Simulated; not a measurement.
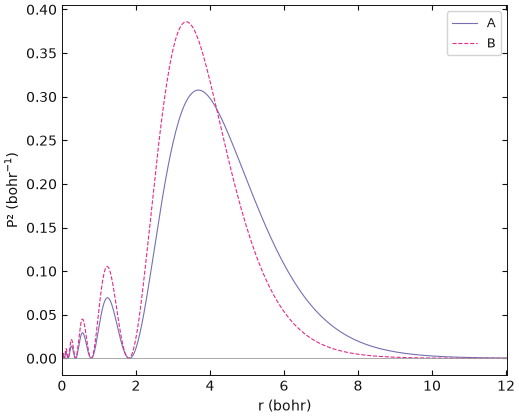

Atomic thorium (Th) was computed in two configurations: [Rn] 6d2 7s2 (high spin); [Rn] 7s2 7p2 (high spin). Theory: scalar-relativistic Kohn-Sham, r2SCAN, spin-polarised, spherical densities, finite nucleus (computed with the in-house radial solver).

The plot shows P² of the 7s down orbital in both runs (large components where relativistic).

Question: Assign A and B.

Answer: A is [Rn] 6d2 7s2 (high spin) (⟨r⟩ = 4.30 bohr, eigenvalue −4.00 eV); B is [Rn] 7s2 7p2 (high spin) (⟨r⟩ = 3.72 bohr, eigenvalue −6.26 eV). The orbital is smaller where the other electrons screen the nucleus less.

Cost: two timed runs behind this needed 0.37 s of wall time each, on one thread (processor not recorded).
